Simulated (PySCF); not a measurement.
NMR shielding calculation, with input and output: CH8Al2O7

CH8Al2O7, computed with GIAO PBE0/pcSseg-1 NMR shielding, non-relativistic, gas phase (PySCF 2.14.0).

The geometry comes from this level: GFN2-xTB, proton held. Figures and captions count atoms from 1; the log counts them from 0 in places.

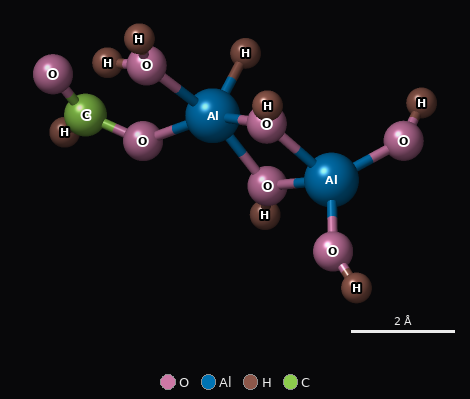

Fig. 1: The input geometry (ball-and-stick view, seen at a tilt). Sticks mark near contacts.

Input:
```
{"job": {"kind": "nmr", "xc": "PBE0", "basis": "pcSseg-1", "pop": false, "iso": false}, "charge": 0, "multiplicity": 1, "parts": [{"atoms": "0-12", "charge": 0, "multiplicity": 1}, {"atoms": "13-17", "charge": 0, "multiplicity": 1}]}
O     -0.359990     0.357320    -2.520210
Al    -0.654610     0.657200    -0.918320
O     -2.176910     1.014430    -0.391000
O      0.566470     1.721700    -0.101620
Al     1.488690     0.399110     0.755740
O      1.911660    -0.983010     2.039500
O      0.041510    -0.589560     0.227480
H      0.319130     0.153500    -3.143660
H     -3.086930     1.203590    -0.542780
H      0.708990     2.662750    -0.151870
H      2.542920     0.014130    -0.311590
H      1.791470    -1.905720     2.280360
H     -0.308180    -1.462070     0.385860
O      3.596730     0.469400     3.280170
C      3.279060     1.478140     2.674070
O      2.338380     1.566670     1.826670
H      2.586120    -0.584820     2.577130
H      3.834060     2.421720     2.850920
```

The first line tells a small driver script what to run in PySCF; the rest is the geometry in Å.

Hardware: 1 CPU thread, shared host.

Run as:
```bash
OMP_NUM_THREADS=1 python <driver script> task.json out
```

Log:
```
coarse grid: 16896 points
cycle   1  E = -1053.2061374557  dE =  1.783e+00  |g| = 1.701e+00  |ddm| = 3.917e+00
cycle   2  E = -1052.6814478827  dE =  5.247e-01  |g| = 2.418e+00  |ddm| = 2.502e+00
cycle   3  E = -1053.6949607643  dE = -1.014e+00  |g| = 1.934e-01  |ddm| = 1.681e+00
cycle   4  E = -1053.6990652559  dE = -4.104e-03  |g| = 1.291e-01  |ddm| = 1.744e-01
cycle   5  E = -1053.7018825298  dE = -2.817e-03  |g| = 2.671e-02  |ddm| = 8.166e-02
cycle   6  E = -1053.7019980691  dE = -1.155e-04  |g| = 8.472e-03  |ddm| = 1.866e-02
cycle   7  E = -1053.7020099156  dE = -1.185e-05  |g| = 1.681e-03  |ddm| = 5.538e-03
cycle   8  E = -1053.7020103931  dE = -4.775e-07  |g| = 4.422e-04  |ddm| = 1.415e-03
final grid: 156424 points
cycle   9  E = -1053.8240365305  dE = -3.614e-05  |g| = 1.300e-02  |ddm| = 1.961e-02
cycle  10  E = -1053.8240046220  dE =  3.191e-05  |g| = 1.888e-02  |ddm| = 1.603e-02
cycle  11  E = -1053.8240630902  dE = -5.847e-05  |g| = 1.906e-03  |ddm| = 1.009e-02
cycle  12  E = -1053.8240636807  dE = -5.905e-07  |g| = 5.082e-04  |ddm| = 1.260e-03
cycle  13  E = -1053.8240637242  dE = -4.358e-08  |g| = 1.540e-04  |ddm| = 4.116e-04
cycle  14  E = -1053.8240637281  dE = -3.835e-09  |g| = 4.958e-05  |ddm| = 1.053e-04
cycle  15  E = -1053.8240637285  dE = -4.202e-10  |g| = 5.908e-06  |ddm| = 3.613e-05
```

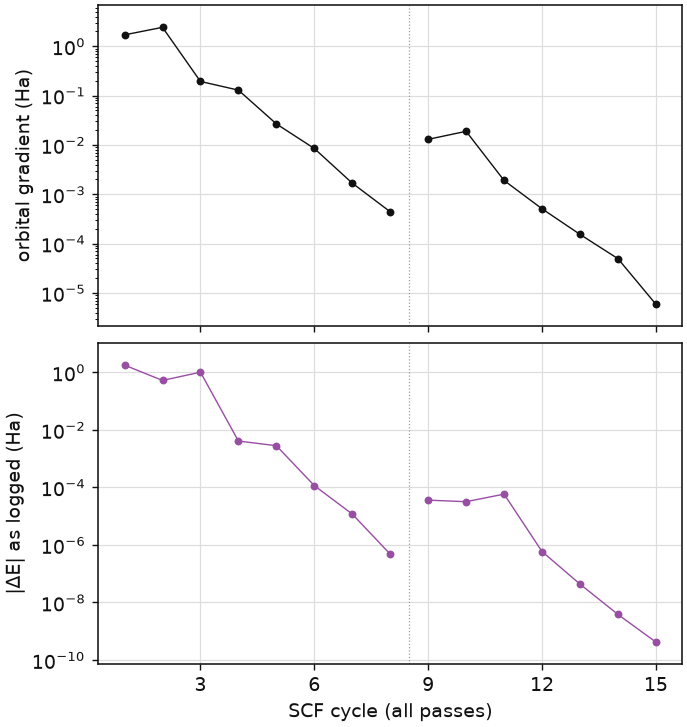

Fig. 2: Convergence of the self-consistent field: orbital gradient and size of the energy change against the SCF cycle. The dotted line marks the change from a coarse to the final integration grid. The first 8 cycles use a coarse grid, the final grid takes over at cycle 9, and the field converges after 15 cycles in all.

```
converged SCF energy = -1053.8240637285

GIAO shielding tensors (ppm)
atom      isotropic    diamagn.    paramagn.     s11        s22        s33       span
  0 O      334.068     389.589     -55.521    304.564    323.379    374.261     69.698
  1 Al     518.364     795.204    -276.840    466.905    506.043    582.143    115.238
  2 O      341.568     387.281     -45.713    313.281    324.301    387.122     73.841
  3 O      292.715     395.081    -102.366    256.219    295.049    326.876     70.657
  4 Al     525.565     792.979    -267.413    490.502    522.537    563.657     73.155
  5 O      287.697     391.519    -103.822    234.772    301.567    326.754     91.982
  6 O      290.697     395.522    -104.826    252.877    296.937    322.276     69.400
  7 H       30.390      32.777      -2.387     21.725     23.248     46.197     24.472
  8 H       30.450      31.990      -1.540     21.585     21.807     47.958     26.374
  9 H       29.409      32.826      -3.417     20.357     23.486     44.382     24.025
 10 H       28.105      31.830      -3.725     24.272     27.021     33.023      8.751
 11 H       28.624      30.784      -2.160     19.963     23.621     42.288     22.325
 12 H       29.895      34.791      -4.897     20.903     24.734     44.047     23.144
 13 O      -50.520     408.245    -458.765   -264.734   -138.002    251.175    515.909
 14 C       13.876     240.702    -226.826    -71.533     31.595     81.566    153.100
 15 O       78.316     404.082    -325.766    -80.715     97.247    218.417    299.132
 16 H       22.408      31.502      -9.094      6.430     15.307     45.487     39.057
 17 H       23.335      22.261       1.074     18.494     23.539     27.972      9.478
```

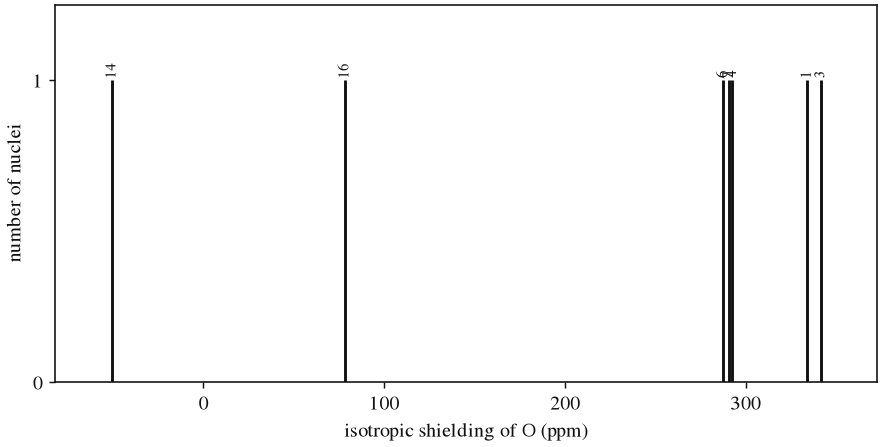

Fig. 3: Isotropic shieldings of the oxygen nuclei in this fixed geometry, labelled by atom number; shielding grows to the right, so chemical shift grows to the left. The least shielded is O14 (−50.5 ppm), the most shielded O3 (341.6 ppm).

Key numbers:

| quantity | value |
| --- | --- |
| outcome | converged |
| total energy | −1053.824064 hartree |
| HOMO | −7.20 eV |
| LUMO | 0.09 eV |
| dipole moment | 2.44 D |
| isotropic shielding, O | −50.5 to 341.6 ppm |
| isotropic shielding, Al | 518.4 to 525.6 ppm |
| isotropic shielding, H | 22.4 to 30.4 ppm |
| isotropic shielding, C | 13.9 ppm |
| wall time | 46 s |
| peak memory | 1.1 GiB |

Hardware used: one thread of Arm Neoverse V1. The machine was shared with other jobs.
